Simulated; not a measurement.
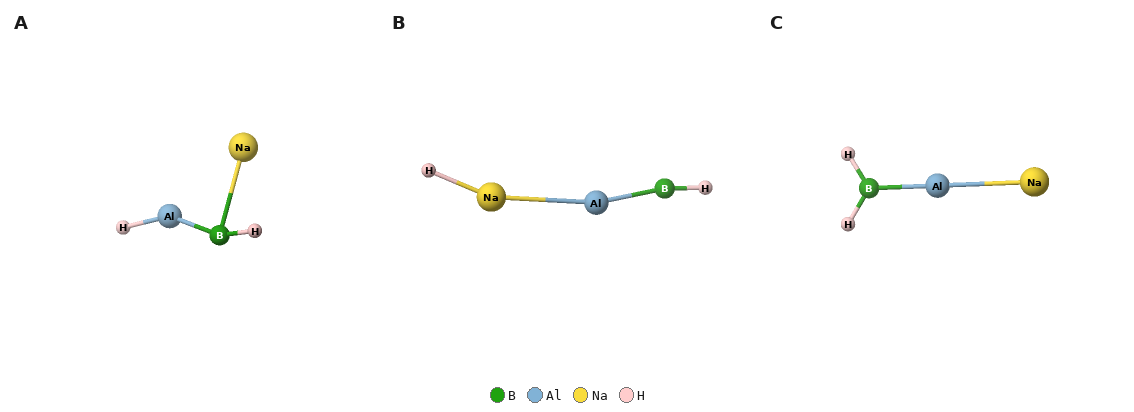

3 stationary structures of one formula. The species is neutral and a spin doublet. Geometries: PBE0-D4/def2-TZVP. Electronic energies: PBE0-D4/def2-TZVPP, without zero-point energy. No frequency run is at hand to confirm each as a minimum.

**Which structure is the most stable?**

C is lowest; A lies 18.2 kcal/mol above it (Cs), B lies 71.1 kcal/mol above it.

The determinant isn't a pure spin state (⟨S²⟩ up to 1.14).

Run times: 3 timed runs behind this (PBE0-D4/def2-TZVPP; inputs of 5 atoms) took 2.9 to 20 s of wall time each, on 2 threads of Intel Xeon 6975P-C. The hosts were shared with other jobs. The program was a development build.
